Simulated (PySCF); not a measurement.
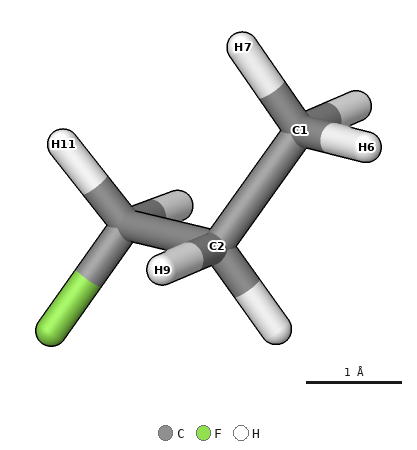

**Figure 1.** The input geometry (stick view, seen at a tilt; atoms are numbered from 1 in the order of the input).

## NMR shielding calculation of C3H7F

C3H7F (1-Fluoropropane), SMILES CCCF, computed with GIAO wB97X-D/pcSseg-2 NMR shielding, non-relativistic, gas phase (PySCF 2.14.0).

The geometry comes from this level: PBE0-D3(BJ)/def2-TZVP. Figures and captions count atoms from 1; the log counts them from 0 in places.

### What the program printed
```
coarse grid: 8688 points
cycle   1  E = -218.3504356830  dE =  2.980e-01  |g| = 5.145e-01  |ddm| = 1.977e+00
cycle   2  E = -218.3479643075  dE =  2.471e-03  |g| = 5.905e-01  |ddm| = 5.441e-01
cycle   3  E = -218.3957862063  dE = -4.782e-02  |g| = 4.045e-02  |ddm| = 2.812e-01
cycle   4  E = -218.3960392250  dE = -2.530e-04  |g| = 1.777e-02  |ddm| = 2.622e-02
cycle   5  E = -218.3961088823  dE = -6.966e-05  |g| = 3.833e-03  |ddm| = 1.481e-02
cycle   6  E = -218.3961123526  dE = -3.470e-06  |g| = 3.806e-04  |ddm| = 2.778e-03
final grid: 82832 points
cycle   7  E = -218.3993538046  dE = -1.943e-04  |g| = 9.574e-03  |ddm| = 4.691e-02
cycle   8  E = -218.3993515934  dE =  2.211e-06  |g| = 1.098e-02  |ddm| = 1.001e-02
cycle   9  E = -218.3993688206  dE = -1.723e-05  |g| = 5.763e-04  |ddm| = 4.566e-03
cycle  10  E = -218.3993688681  dE = -4.750e-08  |g| = 3.450e-04  |ddm| = 6.313e-04
cycle  11  E = -218.3993688955  dE = -2.736e-08  |g| = 3.397e-05  |ddm| = 2.233e-04
cycle  12  E = -218.3993688959  dE = -4.106e-10  |g| = 9.657e-06  |ddm| = 4.727e-05
```

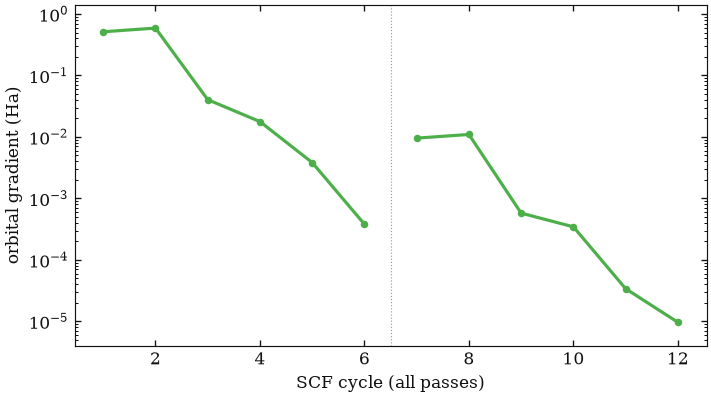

**Figure 2.** Convergence of the self-consistent field: orbital gradient against the SCF cycle. The dotted line marks the change from a coarse to the final integration grid. The first 6 cycles use a coarse grid, the final grid takes over at cycle 7, and the field converges after 12 cycles in all.

```
converged SCF energy = -218.3993688959

GIAO shielding tensors (ppm)
atom      isotropic    diamagn.    paramagn.     s11        s22        s33       span
  0 C      176.285     242.133     -65.847    169.737    171.016    188.103     18.366
  1 C      158.473     241.018     -82.545    142.675    162.237    170.507     27.833
  2 C       95.349     237.138    -141.789     51.425     75.659    158.963    107.538
  3 F      412.115     464.362     -52.247    388.714    393.039    454.591     65.878
  4 H       30.970      30.356       0.614     26.788     28.879     37.243     10.455
  5 H       30.481      29.068       1.413     26.268     27.896     37.279     11.012
  6 H       30.960      30.348       0.612     26.780     28.848     37.252     10.472
  7 H       29.884      30.209      -0.325     25.954     28.850     34.847      8.892
  8 H       29.891      30.211      -0.320     25.969     28.860     34.846      8.877
  9 H       27.333      29.631      -2.298     23.343     28.709     29.946      6.603
 10 H       27.342      29.647      -2.305     23.325     28.735     29.966      6.641
```

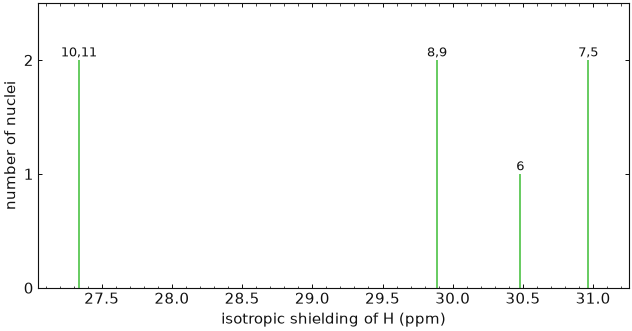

**Figure 3.** Isotropic shieldings of the hydrogen nuclei in this fixed geometry, labelled by atom number; shielding grows to the right, so chemical shift grows to the left. The least shielded is H10 (27.3 ppm), the most shielded H5 (31.0 ppm).

The run was set up as follows.

### Input file
```
{"job": {"kind": "nmr", "xc": "wB97X-D", "basis": "pcSseg-2", "pop": false}, "charge": 0, "multiplicity": 1}
C     -1.142067     0.023850     0.615014
C     -0.063491    -0.521991    -0.306294
C      1.140574     0.383665    -0.342762
F      2.104211    -0.124563    -1.196167
H     -0.774344     0.132106     1.638959
H     -2.006488    -0.641189     0.643445
H     -1.490417     1.005347     0.282471
H      0.253651    -1.515353     0.024517
H     -0.450725    -0.631887    -1.323438
H      1.593747     0.480643     0.649775
H      0.873167     1.383093    -0.703067
```

The first line tells a small driver script what to run in PySCF; the rest is the geometry in Å.

Launch command:
```bash
OMP_NUM_THREADS=1 python <driver script> task.json out
```

### Results in brief

| quantity | value |
| --- | --- |
| outcome | converged |
| total energy | −218.399369 hartree |
| HOMO | −11.22 eV |
| LUMO | 2.30 eV |
| dipole moment | 1.99 D |
| isotropic shielding, C | 95.3 to 176.3 ppm |
| isotropic shielding, F | 412.1 ppm |
| isotropic shielding, H | 27.3 to 31.0 ppm |
| hardware | 1 CPU thread, shared host |
| wall time | 16 s |
| peak memory | 1.2 GiB |

Hardware: one thread of Intel Xeon 6975P-C. The machine was shared with other jobs.
